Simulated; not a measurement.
# Is the response still linear at 0.3 V/Å? 1T-CaBr2 4 layers, AA

The dipole of a slab grows in proportion to a weak field along its normal. Does the weak-field slope carry to a strong field?

How it was computed: unnamed code, plane waves with PAW datasets (the program's set soft_1), PBE-D3(BJ); atoms held at their relaxed places, 18 Å of vacuum, dipole correction, cell area 15.37 Å², 12×12 k-points, smearing 0.02585 eV. Without field the slab has a gap of 4.54 eV.

```tsv
run	field (V/Å)	dipole (e·Å)
run 1	−0.10	−0.14259
run 2	0.00	0.00000
run 3	0.10	0.14259
run 4	0.30	?
```

**Question.** What value belongs in the row marked “?”, and how far can the other rows tell?

A least-squares line through the 3 rows shown has slope 1.425900 and intercept 0.000000; no row lies more than 0.00001 e·Å off it. A perfect conductor with that slope would be 180.95 × 1.42590 / 15.37 = 16.79 Å thick. At 0.30 it gives 1.425900 × 0.30 + 0.000000 = 0.42777 e·Å, beyond the rows fitted. Rounding and scatter of the rows alone allow about ±0.00001 e·Å there.

The run itself gives 0.42790 e·Å: a miss of +0.00013 e·Å. That is under 1 % of the induced dipole, so the response is still linear.

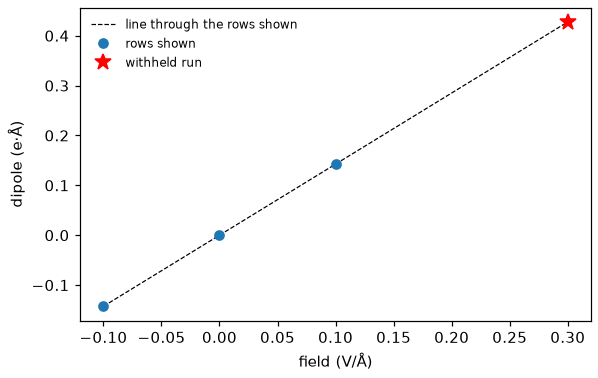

The fit and the withheld run.

Caveats: Ions are held, so this is the electronic response. Of the series that stay linear within 1 %, this collection keeps about one in seven, and it keeps all that bend.

Wall times in the study that this comes from, which may hold more runs than are used here (PBE-D3(BJ), CaBr2, 12 atoms, k-mesh 12×12×1, cutoff 420 eV), all on 4 threads of Intel Xeon Platinum 8488C (Sapphire Rapids), shared host:

| run | runs | wall time |
| --- | --- | --- |
| cell relaxation | 1 | 2.1 min |
| SCF, bands and DOS | 1 | 35 s |
| SCF and bands | 4 | 34 to 37 s each |

[Logs are printed without paths, hosts, clocks, repeated set-up lines and the standing remarks that a program may print on its own settings, such as how far it seeks lower states.]
